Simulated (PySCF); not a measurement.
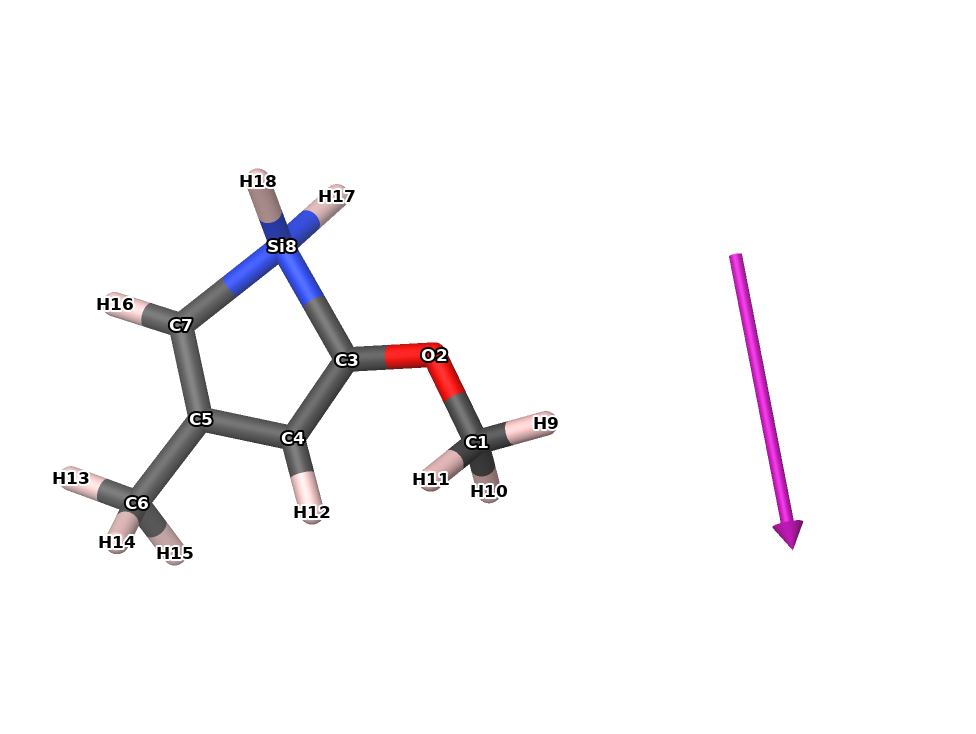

The arrow beside the molecule shows the direction of the dipole moment, from the negative to the positive end (its length means nothing). Computed geometry: GFN2-xTB optimisation. No frequency run is at hand to confirm it as a minimum. Properties computed with PBE0/def2-SVPD, gas phase (PySCF 2.14.0).

Estimate the dipole moment.

Answer. 1.70 D; it points from the side of H17, H18 to the side of H10, H11 (the outermost atoms at the two ends).

The geometry is semi-empirical. Around Si such bond lengths and angles can be off by a tenth of an ångström or more and by several degrees, and values that hang on the shape move with them.

The TDDFT PBE0/def2-SVPD run behind this (18 atoms in its input) needed 28 s of wall time on one thread of AMD EPYC 9R14, with a peak memory of 0.97 GiB. The host was shared with other jobs, which can slow a run.
